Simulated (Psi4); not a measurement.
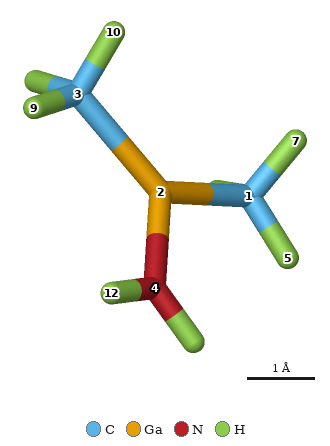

**Figure 1.** The structure as given in the input (stick view, seen at a tilt; atoms are numbered from 1 in the order of the input). Sticks mark near contacts.

## Property calculation of C$_{2}$H$_{8}$GaN (part 1 of 2)

System: C$_{2}$H$_{8}$GaN.
Method: MN15/def2-QZVP, RKS (Psi4 1.11).

The geometry comes from this level: PBE0-D4/def2-TZVP.

## Output
```
Psi4 1.11 release

   => Loading Basis Set <=

    Name: DEF2-QZVP
    Role: ORBITAL
    Keyword: BASIS

         ---------------------------------------------------------
                                   SCF
                              RKS Reference
                        1 Threads,   1525 MiB Core
         ---------------------------------------------------------

  ==> Geometry <==

    Molecular point group: c1
    Full point group: C1

    Geometry (in Angstrom), charge = 0, multiplicity = 1:

       Center              X                  Y                   Z               Mass
    ------------   -----------------  -----------------  -----------------  -----------------
         C           -0.404752291153     1.907326512694    -0.322596274600    12.000000000000
         GA           0.013047708847     0.014326512694     0.008503725400    68.925573500000
         C            1.534147708847    -0.670773487306     1.049903725400    12.000000000000
         N           -1.114952291153    -1.220973487306    -0.718596274600    14.003074004430
         H           -1.298052291153     2.022526512694    -0.938496274600     1.007825032230
         H           -0.567452291153     2.435526512694     0.620403725400     1.007825032230
         H            0.427947708847     2.402326512694    -0.828696274600     1.007825032230
         H            1.506147708847    -0.284973487306     2.072103725400     1.007825032230
         H            1.535247708847    -1.761073487306     1.094603725400     1.007825032230
         H            2.479547708847    -0.344473487306     0.608903725400     1.007825032230
         H           -1.925352291153    -0.992673487306    -1.268896274600     1.007825032230
         H           -1.006352291153    -2.215773487306    -0.616996274600     1.007825032230

  Running in c1 symmetry.

  Rotational constants: A =      0.18777  B =      0.15977  C =      0.08917 [cm^-1]
  Rotational constants: A =   5629.18298  B =   4789.79163  C =   2673.14442 [MHz]
  Nuclear repulsion =  277.308992428047645

  Charge       = 0
  Multiplicity = 1
  Electrons    = 58
  Nalpha       = 29
  Nbeta        = 29

  ==> Algorithm <==

  SCF Algorithm Type is DF.
  DIIS enabled.
  MOM disabled.
  Fractional occupation disabled.
  Guess Type is SAD.
  Energy threshold   = 1.00e-06
  Density threshold  = 1.00e-06
  Integral threshold = 1.00e-12

  ==> Primary Basis <==

  Basis Set: DEF2-QZVP
    Blend: DEF2-QZVP
    Number of shells: 156
    Number of basis functions: 486
    Number of Cartesian functions: 587
    Spherical Harmonics?: true
    Max angular momentum: 4

  ==> DFT Potential <==

   => LibXC <=

    Version 7.1.2

   => Composite Functional: MN15 <=

   MN15 Hybrid Meta-GGA Exchange-Correlation Functional

    Deriv               =              1
    GGA                 =           TRUE
    Meta                =           TRUE

    Exchange Hybrid     =           TRUE
    MP2 Hybrid          =          FALSE

   => Exchange Functionals <=

    1.0000   XC_HYB_MGGA_X_MN15

   => Exact (HF) Exchange <=

    0.4400               HF

   => Correlation Functionals <=

    1.0000   XC_MGGA_C_MN15

   => LibXC Density Thresholds  <==

    XC_MGGA_C_MN15:  1.00E-15
    XC_HYB_MGGA_X_MN15:  1.00E-15

   => Molecular Quadrature <=

    Radial Scheme          =       TREUTLER
    Pruning Scheme         =           NONE
    Nuclear Scheme         =       TREUTLER

    Blocking Scheme        =         OCTREE
    BS radius alpha        =              1
    Pruning alpha          =              1
    Radial Points          =             99
    Spherical Points       =            590
    Total Points           =         664701
    Total Blocks           =           4654
    Max Points             =            256
    Max Functions          =            413
    Weights Tolerance      =       1.00E-15

   => Loading Basis Set <=

    Name: (DEF2-QZVP AUX)
    Role: JKFIT
    Keyword: DF_BASIS_SCF

  ==> Integral Setup <==

  DFHelper Memory: AOs need 1.030 GiB; user supplied 1.030 GiB.
  SCF_SUBTYPE=INCORE selected. In-core MEM_DF algorithm will be used.
  Using in-core AOs.

  ==> MemDFJK: Density-Fitted J/K Matrices <==

    J tasked:                   Yes
    K tasked:                   Yes
    wK tasked:                   No
    Memory [MiB]:              1054
    Algorithm:                 Core
    Schwarz Cutoff:           1E-12
    Mask sparsity (%):      13.7360
    Fitting Condition:        1E-10

   => Auxiliary Basis Set <=

  Basis Set: (DEF2-QZVP AUX)
    Blend: DEF2-UNIVERSAL-JKFIT
    Number of shells: 183
    Number of basis functions: 637
    Number of Cartesian functions: 802
    Spherical Harmonics?: true
    Max angular momentum: 5

  Cached 0.7% of DFT collocation blocks in 0.092 [GiB].

  Minimum eigenvalue in the overlap matrix is 9.7630577668E-05.
  Reciprocal condition number of the overlap matrix is 1.0495684381E-05.
    Using symmetric orthogonalization.

  ==> Pre-Iterations <==

  SCF Guess: Superposition of Atomic Densities via on-the-fly atomic UHF (no occupation information).

   -------------------------
    Irrep   Nso     Nmo
   -------------------------
     A        486     486
   -------------------------
    Total     486     486
   -------------------------

  ==> Iterations <==

                           Total Energy        Delta E     RMS |[F,P]|

   @DF-RKS iter SAD: -2056.96743270662319   -2.05697e+03   0.00000e+00
   @DF-RKS iter   1: -2058.55423893522357   -1.58681e+00   8.32928e-03 DIIS/ADIIS
   @DF-RKS iter   2: -1999.28842732584530    5.92658e+01   2.23389e-02 DIIS/ADIIS
   @DF-RKS iter   3: -2059.54324668215759   -6.02548e+01   4.33699e-03 DIIS/ADIIS
   @DF-RKS iter   4: -2060.65343943059543   -1.11019e+00   2.38272e-03 DIIS/ADIIS
   @DF-RKS iter   5: -2060.95199155989894   -2.98552e-01   1.05923e-03 DIIS/ADIIS
   @DF-RKS iter   6: -2061.05315391472868   -1.01162e-01   3.26865e-04 DIIS/ADIIS
   @DF-RKS iter   7: -2061.06224649477326   -9.09258e-03   6.27250e-05 DIIS
   @DF-RKS iter   8: -2061.06252503769610   -2.78543e-04   1.22582e-05 DIIS
   @DF-RKS iter   9: -2061.06254509557766   -2.00579e-05   1.30489e-06 DIIS
   @DF-RKS iter  10: -2061.06254563516040   -5.39583e-07   4.09286e-07 DIIS
  Energy and wave function converged.

  ==> Post-Iterations <==

   Electrons on quadrature grid:
      Ntotal   =   57.9999963736 ; deviation = -3.626e-06

    Orbital Energies [Eh]
    ---------------------

    Doubly Occupied:

       1A   -370.122722     2A    -44.912514     3A    -40.366625
       4A    -40.362897     5A    -40.362643     6A    -14.120755
       7A    -10.064963     8A    -10.064955     9A     -5.219187
      10A     -3.718989    11A     -3.703660    12A     -3.702828
      13A     -0.892909    14A     -0.872802    15A     -0.870841
      16A     -0.869678    17A     -0.865226    18A     -0.833598
      19A     -0.719304    20A     -0.709125    21A     -0.506003
      22A     -0.472182    23A     -0.433741    24A     -0.432069
      25A     -0.424144    26A     -0.422438    27A     -0.348933
      28A     -0.304667    29A     -0.292838

    Virtual:

      30A      0.017495    31A      0.035869    32A      0.074482
      33A      0.079213    34A      0.111394    35A      0.113416
      36A      0.123688    37A      0.141453    38A      0.154933
      39A      0.155780    40A      0.167629    41A      0.169101
      42A      0.170190    43A      0.179316    44A      0.188567
      45A      0.216687    46A      0.227142    47A      0.230719
      48A      0.233142    49A      0.237159    50A      0.274001
      51A      0.275173    52A      0.303955    53A      0.314894
      54A      0.326450    55A      0.334640    56A      0.355436
      57A      0.368439    58A      0.370929    59A      0.378973
      60A      0.396510    61A      0.404402    62A      0.407485
      63A      0.447603    64A      0.456706    65A      0.478075
      66A      0.478266    67A      0.499033    68A      0.531469
      69A      0.534848    70A      0.579354    71A      0.584031
      72A      0.590552    73A      0.601148    74A      0.611796
      75A      0.618882    76A      0.639229    77A      0.655327
      78A      0.680732    79A      0.690687    80A      0.696516
      81A      0.701424    82A      0.712233    83A      0.726844
      84A      0.745571    85A      0.766025    86A      0.772801
      87A      0.782715    88A      0.787142    89A      0.819003
      90A      0.827674    91A      0.841817    92A      0.852393
      93A      0.871153    94A      0.874618    95A      0.874919
      96A      0.876427    97A      0.891175    98A      0.895574
      99A      0.914258   100A      0.923188   101A      0.944588
     102A      0.956657   103A      0.973293   104A      0.997979
     105A      1.017195   106A      1.029495   107A      1.046121
     108A      1.062994   109A      1.078578   110A      1.101776
     111A      1.115175   112A      1.118787   113A      1.119933
     114A      1.126526   115A      1.139526   116A      1.169605
     117A      1.182537   118A      1.211639   119A      1.216817
     120A      1.228244   121A      1.251114   122A      1.254959
     123A      1.256510   124A      1.294576   125A      1.321160
     126A      1.334397   127A      1.341315   128A      1.348867
     129A      1.366503   130A      1.416140   131A      1.430144
     132A      1.476762   133A      1.484556   134A      1.488590
     135A      1.497785   136A      1.501058   137A      1.511083
     138A      1.534462   139A      1.693577   140A      1.719214
     141A      1.725704   142A      1.744741   143A      1.748536
     144A      1.767848   145A      1.783530   146A      1.814172
     147A      1.837220   148A      1.843350   149A      1.863651
     150A      1.870578   151A      1.876873   152A      1.902234
     153A      1.921072   154A      1.924125   155A      1.938801
     156A      1.972790   157A      2.007648   158A      2.008595
     159A      2.022892   160A      2.025483   161A      2.030529
     162A      2.050050   163A      2.059257   164A      2.066957
     165A      2.089648   166A      2.094437   167A      2.129025
     168A      2.133219   169A      2.139030   170A      2.167111
     171A      2.187311   172A      2.223747   173A      2.238823
     174A      2.242145   175A      2.242844   176A      2.256269
     177A      2.257584   178A      2.258782   179A      2.293039
     180A      2.312517   181A      2.318681   182A      2.352294
     183A      2.356009   184A      2.368000   185A      2.370855
     186A      2.383036   187A      2.392464   188A      2.400919
     189A      2.452134   190A      2.492796   191A      2.496224
     192A      2.526711   193A      2.542792   194A      2.549998
     195A      2.571877   196A      2.588984   197A      2.608657
     198A      2.616342   199A      2.633614   200A      2.636419
     201A      2.649246   202A      2.662612   203A      2.673301
     204A      2.678785   205A      2.688548   206A      2.707399
     207A      2.710200   208A      2.730293   209A      2.740829
     210A      2.792350   211A      2.816946   212A      2.827549
     213A      2.893185   214A      2.898466   215A      2.905210
     216A      2.918001   217A      2.922222   218A      2.923108
     219A      2.951754   220A      2.953415   221A      2.959854
     222A      2.961136   223A      2.986008   224A      3.014055
     225A      3.020310   226A      3.029211   227A      3.029623
     228A      3.079099   229A      3.108707   230A      3.142036
     231A      3.153551   232A      3.156909   233A      3.172725
     234A      3.193231   235A      3.209986   236A      3.252056
     237A      3.277861   238A      3.287294   239A      3.295484
     240A      3.305871   241A      3.325506   242A      3.344010
     243A      3.360939   244A      3.389466   245A      3.451702
     246A      3.466982   247A      3.493705   248A      3.534746
     249A      3.546411   250A      3.550415   251A      3.573694
     252A      3.590891   253A      3.610285   254A      3.645762
     255A      3.702864   256A      3.774396   257A      3.777031
     258A      3.817658   259A      3.836081   260A      3.842591
     261A      3.871068   262A      3.948840   263A      3.986131
     264A      3.993793   265A      4.022904   266A      4.072899
     267A      4.074857   268A      4.111403   269A      4.183969
     270A      4.313867   271A      4.384714   272A      4.451513
     273A      4.457196   274A      4.748202   275A      4.939502
     276A      5.025874   277A      5.054558   278A      5.076093
     279A      5.080121   280A      5.121900   281A      5.204791
     282A      5.214618   283A      5.239087   284A      5.321701
     285A      5.339814   286A      5.370019   287A      5.459656
     288A      5.489407   289A      5.529780   290A      5.566118
     291A      5.573735   292A      5.597114   293A      5.601386
     294A      5.636904   295A      5.674725   296A      5.684367
```

Cost: the Psi4 run behind this (12 atoms in its input) took 3.5 min on one thread of Intel Xeon 6975P-C (Granite Rapids). Launch command: `psi4 -i input.inp -o input.out -n 1`. The host was shared with other jobs, which can slow a run.
